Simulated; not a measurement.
# BN (CsCl type): Wannier functions and tight-binding models, part 2 of 2

Aim: build maximally localised Wannier functions for BN (CsCl type) from several sets of trial orbitals, and check spreads and centres, and how well the models interpolate the bands. Plan: PBE, anion s p, 8×8×8; PBE, anion s p, 6×6×6; PBE, anion s p, 10×10×10; PBE, anion p, 8×8×8; PBE, all s p, disentangled, 8×8×8; r2SCAN, anion s p, 8×8×8; r2SCAN, all s p, disentangled, 8×8×8; r2SCAN, anion p, 8×8×8 (level, trial orbitals, Wannier mesh).

Plane waves, PAW.

## Step 6: PBE, all s p, disentangled, 8×8×8

input.yaml reads:

```yaml
crystal:
  lattice:
    - [2.3148041859, 0.0, 0.0]
    - [0.0, 2.3148041859, 0.0]
    - [0.0, 0.0, 2.3148041859]
  atoms:
    - { symbol: B, position: [0.0, 0.0, 0.0] }
    - { symbol: "N", position: [0.5, 0.5, 0.5] }
kpoints:
  mp_grid: { grid: [8, 8, 8] }
  band_path:
    path:
      - [[0.0, 0.0, 0.0], [-2.164491867513e-50, 0.5, 1.105650322943e-68], [0.5, 0.5, 2.773351854243e-35], [0.0, 0.0, 0.0], [0.5, 0.5, 0.5], [-2.164491867513e-50, 0.5, 1.105650322943e-68]]
      - [[0.5, 0.5, 0.5], [0.5, 0.5, 2.773351854243e-35]]
    npoints: 10
hamiltonian:
  xc: pbe
scf:
  occupations: { method: fermi_dirac, width: 0.02 }
  n_extra_bands: 8
output:
  forces: false
  stress: false
  eigenvalues: true
  wannier:
    kmesh: [8, 8, 8]
    projections:
      - { species: "N", l: s, shell: 2 }
      - { species: "N", l: p, shell: 2 }
      - { species: B, l: s, shell: 2 }
      - { species: B, l: p, shell: 2 }
    minimise: true
    write_hr: true
    conv_tol: 1.0e-08
    max_iter: 3000
    disentanglement: { window: [-12.47, 29.53], frozen_window: [5.53, 15.03] }
```

Started as:

```console
dft run input.yaml --threads 4 --pin off --max-ram 3686MiB --backend cpu --events-out ev --progress --plain --runs-dir out
```

What it wrote (excerpt; [...] marks lines left out):

```text
Warning: RAYON_NUM_THREADS=4 ignored (pool sized by the plan → 4); use --threads N
scf.n_extra_bands = 8 over 4 filled bands (N_el = 8.0): the run solves 12 bands
[...]
Pseudopotentials: kind: paw
Pseudopotential: B, paw, valence charge 3, recommended cutoff 420 eV (normal), B.paw
Pseudopotential: N, paw, valence charge 5, recommended cutoff 420 eV (normal), N.paw
Functional definition: PBE
[...]
Crystal: 2 atoms, lattice volume = 12.403 Å³
Basis set: ecut = 420 eV, 251 PW (Γ)
Bands: 12, of which v1, the nominal top of the filled ones, is band 4 counted from 1 (3 counted from 0)
Symmetry: 48 space group operations
Space group: Pm-3m (ITA 221), of the structure as read, at distance tolerance 2.3e-5 Å
k-points: 35 of 512
[...]
SCF iter   1: F=—  HF=-534.856141 eV  |F-HF|=—  |Δ(HF+E_count)|=         —  Δρ=6.45e-3  dr2=5.18e-3  ethr=1.77e-3  ⟨swp⟩=4.8  Hψ=2109  notcnv=0
[...]
SCF iter   6: F=-534.854798 eV  HF=-534.854798 eV  |F-HF|=2.98e-10  |Δ(HF+E_count)|=   6.38e-9  Δρ=1.96e-6  dr2=4.23e-10  ethr=4.05e-10  ⟨swp⟩=4.0  Hψ=1596  notcnv=0
[...]
NSCF: frozen V_eff on 38 k-points
the Wannier pass solved 38 of the 512 points of its mesh, and has the states at the others by symmetry: states obtained by the crystal's operations at points that were solved too leave a residual of 3.16e-13 eV (read by the count's bands and the next), within 5.56e-6 eV
SCF converged after 6 iterations
Free energy (F): -534.854798 eV
[...]
E sigma→0 (E₀):  -534.854371 eV
Entropy (-TS):   -0.000855 eV (-0.428 meV/atom)
Fermi energy:    12.840509 eV
[...]
--- Band table (eV; the first three rows and the last of 35) ---
  k-point 0: bands = ["-8.4852", "10.6046", "10.6046", "10.6046", "14.2819", "23.7698", "23.7698", "23.7698", "24.8404", "24.8404", "47.5551", "47.5551"]
[...]
Wannier search: line search 1 of at most 3000: gauge-dependent spread (as the search counts it) 2.2612011 Å², largest recent change 9.0e-1 Å² and fall left 1.1e-3 Å² against conv_tol 1.0e-8 Å², 0 stops escaped
WARN: <dir> 236 periodic images of 236 elements of H(R) lie 4.88e-4 to 1.95e-3 Å beyond their element's nearest image, near the 9.77e-4 Å window within which an element is shared among its images; whether they share it moves the interpolated H(k) by 1.3e-3 eV (Frobenius norm, root mean [...]
```

Wall time 1.2 s (4 threads of Intel Xeon 6975P-C (Granite Rapids), shared host); peak memory 0.37 GiB.

wannier.win, as written (k points left out):

```
! dft wannier90 interface
! projections by site (counted from 0) and shell: 1 2S, 1 2P, 0 2S, 0 2P
! states of the run's bands (counted from 1): 1-10
num_bands = 10
num_wann  = 8
num_iter  = 2000
conv_tol = 1e-8
conv_window = 5
dis_win_min = -12.47
dis_win_max = 29.53
dis_froz_min = 5.53
dis_froz_max = 15.03
dis_num_iter = 10000
guiding_centres = true
write_hr = true

begin unit_cell_cart
Ang
  2.3148041859  0.0  0.0
  0.0  2.3148041859  0.0
  0.0  0.0  2.3148041859
end unit_cell_cart

begin atoms_frac
B  0.0  0.0  0.0
N  0.5  0.5  0.5
end atoms_frac

mp_grid = 8 8 8
```

The windows are typed on the program's own energy scale, on which the last band filled by count tops at 13.61 eV (the bands overlap, so it is not filled everywhere).

The head of wannier.spreads.toml:

```toml
omega_i_ang2 = 3.7572716524816485
omega_d_ang2 = 0.003262596989565095
omega_od_ang2 = 1.166265883792254
omega_total_ang2 = 4.926800133263468
least_projectability = 0.9521267691919721
b_vectors_match_mmn = true
n_iter = 58
converged = true
rejected_fitted_steps = 0
dis_converged = true
dis_n_iter = 31
dis_n_moved = 0
dis_level_miss = 0.00042787706466752926
```

The functions (centres in Å, on-site energies from the highest level of the last filled band):

| n | x | y | z | spread (Å²) | on-site (eV) | nearest atoms | distance (Å) |
| --- | --- | --- | --- | --- | --- | --- | --- |
| 1 | 1.349 | 0.968 | 1.346 | 0.494 | -4.735 | N2 | 0.33 |
| 2 | 1.219 | 1.095 | 0.841 | 0.494 | -4.700 | N2 | 0.33 |
| 3 | 0.842 | 1.094 | 1.221 | 0.494 | -4.709 | N2 | 0.33 |
| 4 | 1.219 | 1.474 | 1.220 | 0.494 | -4.700 | N2 | 0.33 |
| 5 | -0.243 | -0.242 | 0.242 | 0.738 | 0.795 | B1 | 0.42 |
| 6 | -0.079 | -0.079 | -0.403 | 0.738 | 0.838 | B1 | 0.42 |
| 7 | 0.403 | -0.079 | 0.079 | 0.737 | 0.819 | B1 | 0.42 |
| 8 | -0.079 | 0.403 | 0.079 | 0.738 | 0.838 | B1 | 0.42 |

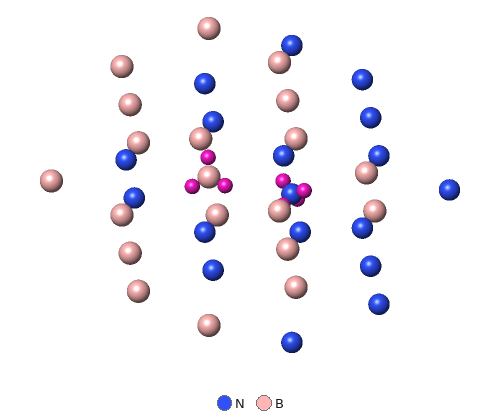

The centres of one cell as small magenta balls, with the atoms within 3.1 Å of them; no cell is drawn.

The largest hoppings ⟨m, 0|H|n, R⟩, one of each Hermitian pair (signs follow the phases of the functions):

| m | n | R | distance (Å) | t (eV) |
| --- | --- | --- | --- | --- |
| 1 | 3 | 0 0 0 | 0.54 | 3.076 |
| 1 | 4 | 0 0 0 | 0.54 | -3.071 |
| 1 | 2 | 0 0 0 | 0.54 | 3.071 |
| 3 | 4 | 0 0 0 | 0.54 | 3.059 |
| 2 | 3 | 0 0 0 | 0.54 | -3.059 |
| 2 | 4 | 0 0 0 | 0.54 | 3.052 |
| 4 | 6 | 1 1 1 | 1.45 | 3.044 |
| 2 | 8 | 1 0 0 | 1.45 | 3.042 |

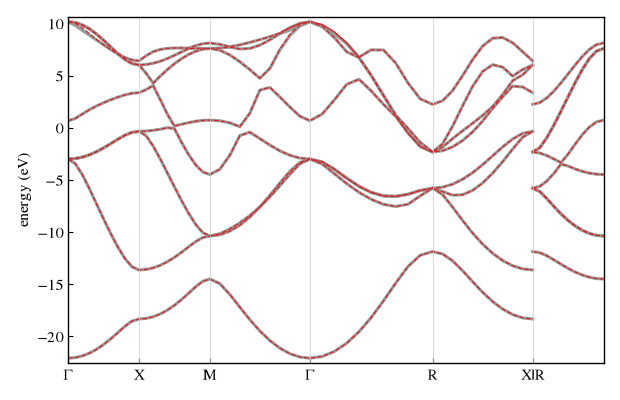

Computed bands near the Fermi level, where this level leaves no gap (grey) and the bands interpolated from the model (red, dashed), from the highest level of the last filled band. Only the window of the computed bands is shown.

Along the path each interpolated band stays within 0.00, 0.01, 0.01, 0.01, 0.02, 0.24, 0.17, 0.17 eV of the nearest computed level, from the lowest band up; bands outside the frozen window needn't match, and between the mesh's points a coarse mesh lets the others stray too.

## Step 7: r2SCAN, anion s p, 8×8×8

Edit input.yaml of step 6 so:

```diff
@@ -16,6 +16,6 @@
 hamiltonian:
-  xc: pbe
+  xc: r2scan
 scf:
   occupations: { method: fermi_dirac, width: 0.02 }
-  n_extra_bands: 8
+  n_extra_bands: 6
 output:
@@ -26,7 +26,3 @@
     kmesh: [8, 8, 8]
-    projections:
-      - { species: "N", l: s, shell: 2 }
-      - { species: "N", l: p, shell: 2 }
-      - { species: B, l: s, shell: 2 }
-      - { species: B, l: p, shell: 2 }
+    projections: [{ species: "N", l: s, shell: 2 }, { species: "N", l: p, shell: 2 }]
     minimise: true
@@ -35,2 +31 @@
     max_iter: 3000
-    disentanglement: { window: [-12.47, 29.53], frozen_window: [5.53, 15.03] }
```

Started as:

```console
dft run input.yaml --threads 4 --pin off --max-ram 3686MiB --backend cpu --events-out ev --progress --plain --runs-dir out
```

What it wrote (excerpt; [...] marks lines left out):

```text
Warning: RAYON_NUM_THREADS=4 ignored (pool sized by the plan → 4); use --threads N
scf.n_extra_bands = 6 over 4 filled bands (N_el = 8.0): the run solves 10 bands
[...]
[... 1 set-up line as earlier in the session ...]
Pseudopotential: B, paw, valence charge 3, recommended cutoff 500 eV (meta_gga), B.paw
Pseudopotential: N, paw, valence charge 5, recommended cutoff 500 eV (meta_gga), N.paw
Functional definition: r2SCAN
[...]
Crystal: 2 atoms, lattice volume = 12.403 Å³
Basis set: ecut = 500 eV, 305 PW (Γ), exchange–correlation on 72×72×72 points (64 copies of the dense FFT grid, shifted against one another)
Bands: 10, of which v1, the nominal top of the filled ones, is band 4 counted from 1 (3 counted from 0)
[... 2 set-up lines as earlier in the session ...]
k-points: 35 of 512
[...]
NSCF: frozen V_eff on 38 k-points
the Wannier pass solved 38 of the 512 points of its mesh, and has the states at the others by symmetry: states obtained by the crystal's operations at points that were solved too leave a residual of 2.36e-13 eV (read by the count's bands and the next), within 5.56e-6 eV
SCF converged after 6 iterations
Free energy (F): -535.953656 eV
[...]
E sigma→0 (E₀):  -535.953263 eV
Entropy (-TS):   -0.000787 eV (-0.393 meV/atom)
Fermi energy:    12.821221 eV
[...]
--- Band table (eV; the first three rows and the last of 35) ---
  k-point 0: bands = ["-9.7663", "10.4822", "10.4822", "10.4822", "14.3138", "24.8545", "24.8545", "24.8545", "25.5178", "25.5178"]
[...]
Wannier search: line search 1 of at most 3000: gauge-dependent spread (as the search counts it) 1.3410959 Å², largest recent change 1.5e-1 Å² and fall left 4.8e-4 Å² against conv_tol 1.0e-8 Å², 0 stops escaped
```

It took 0.78 s on 4 threads of Intel Xeon 6975P-C (Granite Rapids), shared host; peak memory 0.34 GiB.

wannier.win names the bands that the functions span: combinations of 1-5 (counted from 1; 4 are filled by count, though the bands overlap). Combinations are drawn from entangled bands, so such a model needn't follow any one band.

The head of wannier.spreads.toml:

```toml
omega_i_ang2 = 3.949468305688214
omega_d_ang2 = 0.0018435109862562987
omega_od_ang2 = 0.8079801660875621
omega_total_ang2 = 4.759291982762032
least_projectability = 0.7617597711258094
b_vectors_match_mmn = true
n_iter = 54
converged = true
rejected_fitted_steps = 2
```

The functions (centres in Å, on-site energies from the highest level of the last filled band):

| n | x | y | z | spread (Å²) | on-site (eV) | nearest atoms | distance (Å) |
| --- | --- | --- | --- | --- | --- | --- | --- |
| 1 | 1.228 | 1.087 | 0.781 | 1.201 | -9.241 | N2 | 0.39 |
| 2 | 1.392 | 0.923 | 1.392 | 1.157 | -9.690 | N2 | 0.41 |
| 3 | 0.781 | 1.087 | 1.228 | 1.201 | -9.241 | N2 | 0.39 |
| 4 | 1.228 | 1.534 | 1.228 | 1.201 | -9.241 | N2 | 0.39 |

Along the path each interpolated band stays within 0.04, 0.13, 0.10, 0.08 eV of the nearest computed level, from the lowest band up.

## Step 8: r2SCAN, all s p, disentangled, 8×8×8

Edit input.yaml of step 7 so:

```diff
@@ -19,3 +19,3 @@
   occupations: { method: fermi_dirac, width: 0.02 }
-  n_extra_bands: 6
+  n_extra_bands: 8
 output:
@@ -26,3 +26,7 @@
     kmesh: [8, 8, 8]
-    projections: [{ species: "N", l: s, shell: 2 }, { species: "N", l: p, shell: 2 }]
+    projections:
+      - { species: "N", l: s, shell: 2 }
+      - { species: "N", l: p, shell: 2 }
+      - { species: B, l: s, shell: 2 }
+      - { species: B, l: p, shell: 2 }
     minimise: true
@@ -31 +35,2 @@
     max_iter: 3000
+    disentanglement: { window: [-12.33, 29.67], frozen_window: [5.67, 15.17] }
```

Started as:

```console
dft run input.yaml --threads 4 --pin off --max-ram 3686MiB --backend cpu --events-out ev --progress --plain --runs-dir out
```

What it wrote (excerpt; [...] marks lines left out):

```text
Warning: RAYON_NUM_THREADS=4 ignored (pool sized by the plan → 4); use --threads N
scf.n_extra_bands = 8 over 4 filled bands (N_el = 8.0): the run solves 12 bands
[...]
[... 4 set-up lines as earlier in the session ...]
[...]
Crystal: 2 atoms, lattice volume = 12.403 Å³
Basis set: ecut = 500 eV, 305 PW (Γ), exchange–correlation on 72×72×72 points (64 copies of the dense FFT grid, shifted against one another)
Bands: 12, of which v1, the nominal top of the filled ones, is band 4 counted from 1 (3 counted from 0)
[... 2 set-up lines as earlier in the session ...]
k-points: 35 of 512
[...]
SCF iter   1: F=—  HF=-535.883518 eV  |F-HF|=—  |Δ(HF+E_count)|=         —  Δρ=9.67e-3  dr2=7.58e-3  dr2_τ=6.76e-2  ethr=1.77e-3  ⟨swp⟩=5.5  Hψ=2285  notcnv=0  defer=2
[...]
NSCF: frozen V_eff on 38 k-points
the Wannier pass solved 38 of the 512 points of its mesh, and has the states at the others by symmetry: states obtained by the crystal's operations at points that were solved too leave a residual of 6.03e-13 eV (read by the count's bands and the next), within 5.56e-6 eV
SCF converged after 6 iterations
Free energy (F): -535.953656 eV
[...]
E sigma→0 (E₀):  -535.953263 eV
Entropy (-TS):   -0.000787 eV (-0.393 meV/atom)
Fermi energy:    12.821215 eV
[...]
--- Band table (eV; the first three rows and the last of 35) ---
  k-point 0: bands = ["-9.7663", "10.4822", "10.4822", "10.4822", "14.3138", "24.8545", "24.8545", "24.8545", "25.5178", "25.5178", "48.9483", "48.9483"]
[...]
Wannier search: line search 1 of at most 3000: gauge-dependent spread (as the search counts it) 2.2990340 Å², largest recent change 9.0e-1 Å² and fall left 1.2e-3 Å² against conv_tol 1.0e-8 Å², 0 stops escaped
WARN: <dir> 324 periodic images of 324 elements of H(R) lie 4.88e-4 to 1.95e-3 Å beyond their element's nearest image, near the 9.77e-4 Å window within which an element is shared among its images; whether they share it moves the interpolated H(k) by 1.8e-3 eV (Frobenius norm, root mean [...]
```

Wall time 1.6 s (4 threads of Intel Xeon 6975P-C (Granite Rapids), shared host); peak memory 0.39 GiB.

The windows are typed on the program's own energy scale, on which the last band filled by count tops at 13.67 eV (the bands overlap, so it is not filled everywhere).

The head of wannier.spreads.toml:

```toml
omega_i_ang2 = 3.881492312311593
omega_d_ang2 = 0.0032817961748108655
omega_od_ang2 = 1.1926050800039663
omega_total_ang2 = 5.0773791884903705
least_projectability = 0.9272845795080862
b_vectors_match_mmn = true
n_iter = 63
converged = true
rejected_fitted_steps = 0
dis_converged = true
dis_n_iter = 22
dis_n_moved = 0
dis_level_miss = 0.00047506704021082753
```

The functions (centres in Å, on-site energies from the highest level of the last filled band):

| n | x | y | z | spread (Å²) | on-site (eV) | nearest atoms | distance (Å) |
| --- | --- | --- | --- | --- | --- | --- | --- |
| 1 | 1.350 | 0.968 | 1.345 | 0.498 | -5.038 | N2 | 0.33 |
| 2 | 1.218 | 1.096 | 0.840 | 0.499 | -5.002 | N2 | 0.33 |
| 3 | 0.842 | 1.092 | 1.223 | 0.498 | -5.010 | N2 | 0.33 |
| 4 | 1.219 | 1.474 | 1.220 | 0.499 | -5.002 | N2 | 0.33 |
| 5 | -0.246 | -0.245 | 0.245 | 0.771 | 1.019 | B1 | 0.43 |
| 6 | -0.079 | -0.079 | -0.408 | 0.771 | 1.082 | B1 | 0.42 |
| 7 | 0.407 | -0.080 | 0.079 | 0.770 | 1.059 | B1 | 0.42 |
| 8 | -0.079 | 0.408 | 0.079 | 0.771 | 1.082 | B1 | 0.42 |

Along the path each interpolated band stays within 0.00, 0.01, 0.02, 0.01, 0.02, 0.18, 0.13, 0.10 eV of the nearest computed level, from the lowest band up; bands outside the frozen window needn't match, and between the mesh's points a coarse mesh lets the others stray too.

## Step 9: r2SCAN, anion p, 8×8×8

Edit input.yaml of step 8 so:

```diff
@@ -19,3 +19,3 @@
   occupations: { method: fermi_dirac, width: 0.02 }
-  n_extra_bands: 8
+  n_extra_bands: 6
 output:
@@ -26,7 +26,3 @@
     kmesh: [8, 8, 8]
-    projections:
-      - { species: "N", l: s, shell: 2 }
-      - { species: "N", l: p, shell: 2 }
-      - { species: B, l: s, shell: 2 }
-      - { species: B, l: p, shell: 2 }
+    projections: [{ species: "N", l: p, shell: 2 }]
     minimise: true
@@ -35,2 +31,5 @@
     max_iter: 3000
-    disentanglement: { window: [-12.33, 29.67], frozen_window: [5.67, 15.17] }
+  write_density: true
+  write_potential: true
+  elf: true
+  volumetric_format: npy
```

Started as:

```console
dft run input.yaml --threads 4 --pin off --max-ram 3686MiB --backend cpu --events-out ev --progress --plain --runs-dir out
```

What it wrote (excerpt; [...] marks lines left out):

```text
Warning: RAYON_NUM_THREADS=4 ignored (pool sized by the plan → 4); use --threads N
scf.n_extra_bands = 6 over 4 filled bands (N_el = 8.0): the run solves 10 bands
[...]
[... 4 set-up lines as earlier in the session ...]
[...]
Crystal: 2 atoms, lattice volume = 12.403 Å³
Basis set: ecut = 500 eV, 305 PW (Γ), exchange–correlation on 72×72×72 points (64 copies of the dense FFT grid, shifted against one another)
Bands: 10, of which v1, the nominal top of the filled ones, is band 4 counted from 1 (3 counted from 0)
[... 2 set-up lines as earlier in the session ...]
k-points: 35 of 512
[...]
NSCF: frozen V_eff on 38 k-points
the Wannier pass solved 38 of the 512 points of its mesh, and has the states at the others by symmetry: states obtained by the crystal's operations at points that were solved too leave a residual of 1.81e-13 eV (read by the count's bands and the next), within 5.56e-6 eV
SCF converged after 6 iterations
Free energy (F): -535.953656 eV
[...]
E sigma→0 (E₀):  -535.953263 eV
Entropy (-TS):   -0.000787 eV (-0.393 meV/atom)
Fermi energy:    12.821221 eV
[...]
--- Band table (eV; the first three rows and the last of 35) ---
  k-point 0: bands = ["-9.7663", "10.4822", "10.4822", "10.4822", "14.3138", "24.8545", "24.8545", "24.8545", "25.5178", "25.5178"]
[...]
Wannier search: line search 1 of at most 3000: gauge-dependent spread (as the search counts it) 0.2179238 Å², largest recent change 1.2e-2 Å² and fall left 1.7e-5 Å² against conv_tol 1.0e-8 Å², 0 stops escaped
```

It took 0.61 s on 4 threads of Intel Xeon 6975P-C (Granite Rapids), shared host; peak memory 0.35 GiB.

wannier.win names the bands that the functions span: combinations of 1-5 (counted from 1; 4 are filled by count, though the bands overlap). Combinations are drawn from entangled bands, so such a model needn't follow any one band.

The head of wannier.spreads.toml:

```toml
omega_i_ang2 = 4.947791235402075
omega_d_ang2 = 0.0000000000000000000000000059107459537804924
omega_od_ang2 = 0.21790723345942864
omega_total_ang2 = 5.165698468861504
least_projectability = 0.711038529949493
b_vectors_match_mmn = true
n_iter = 8
converged = true
rejected_fitted_steps = 0
```

The functions (centres in Å, on-site energies from the highest level of the last filled band):

| n | x | y | z | spread (Å²) | on-site (eV) | nearest atoms | distance (Å) |
| --- | --- | --- | --- | --- | --- | --- | --- |
| 1 | 1.157 | 1.157 | 1.157 | 1.722 | -6.801 | N2 | 0.00 |
| 2 | 1.157 | 1.157 | 1.157 | 1.722 | -6.801 | N2 | 0.00 |
| 3 | 1.157 | 1.157 | 1.157 | 1.722 | -6.801 | N2 | 0.00 |

Along the path each interpolated band stays within 6.65, 0.87, 0.29 eV of the nearest computed level, from the lowest band up.

Misses of an eV or more mean that the model does not follow those bands.

## Step 10: Comparison

| run | functions | total spread (Å²) | invariant part (Å²) | mean spread (Å²) | largest miss of a band (eV) | time |
| --- | --- | --- | --- | --- | --- | --- |
| PBE, anion s p, 8×8×8 | 4 | 4.827 | 4.009 | 1.207 | 0.12 | 0.52 s |
| PBE, anion s p, 6×6×6 | 4 | 4.223 | 3.434 | 1.056 | 0.21 | 0.37 s |
| PBE, anion s p, 10×10×10 | 4 | 4.891 | 4.080 | 1.223 | 0.07 | 0.87 s |
| PBE, anion p, 8×8×8 | 3 | 5.258 | 5.029 | 1.753 | 6.30 | 0.36 s |
| PBE, all s p, disentangled, 8×8×8 | 8 | 4.927 | 3.757 | 0.616 | 0.24 | 1.2 s |
| r2SCAN, anion s p, 8×8×8 | 4 | 4.759 | 3.949 | 1.190 | 0.13 | 0.78 s |
| r2SCAN, all s p, disentangled, 8×8×8 | 8 | 5.077 | 3.881 | 0.635 | 0.18 | 1.6 s |
| r2SCAN, anion p, 8×8×8 | 3 | 5.166 | 4.948 | 1.722 | 6.65 | 0.61 s |

## Step 11: Outcome

The summary covers parts 1 to 2.

```
                                          quantity                                 value
               total spread, PBE, anion s p, 8×8×8              4.83 Å² over 4 functions
               total spread, PBE, anion s p, 6×6×6              4.22 Å² over 4 functions
            total spread, PBE, anion s p, 10×10×10              4.89 Å² over 4 functions
                 total spread, PBE, anion p, 8×8×8              5.26 Å² over 3 functions
   total spread, PBE, all s p, disentangled, 8×8×8              4.93 Å² over 8 functions
            total spread, r2SCAN, anion s p, 8×8×8              4.76 Å² over 4 functions
total spread, r2SCAN, all s p, disentangled, 8×8×8              5.08 Å² over 8 functions
              total spread, r2SCAN, anion p, 8×8×8              5.17 Å² over 3 functions
                          centres of the first set  0.39 to 0.41 Å from the nearest atom
```

What this shows: With PBE, anion s p, 8×8×8 the 4 functions move off the atoms, with a mean spread of 1.21 Å²; 83 % of the total is gauge invariant. The total spread goes from 4.22 Å² on 6×6×6 to 4.89 Å² on 10×10×10: finite differences in k understate it on coarse meshes, while the largest miss of a band goes from 0.21 to 0.07 eV. On one set and mesh the functional gives 4.83 (PBE), 4.76 (r2SCAN) Å². The disentangled models miss some band by up to 0.2 eV, which may lie outside their frozen windows.
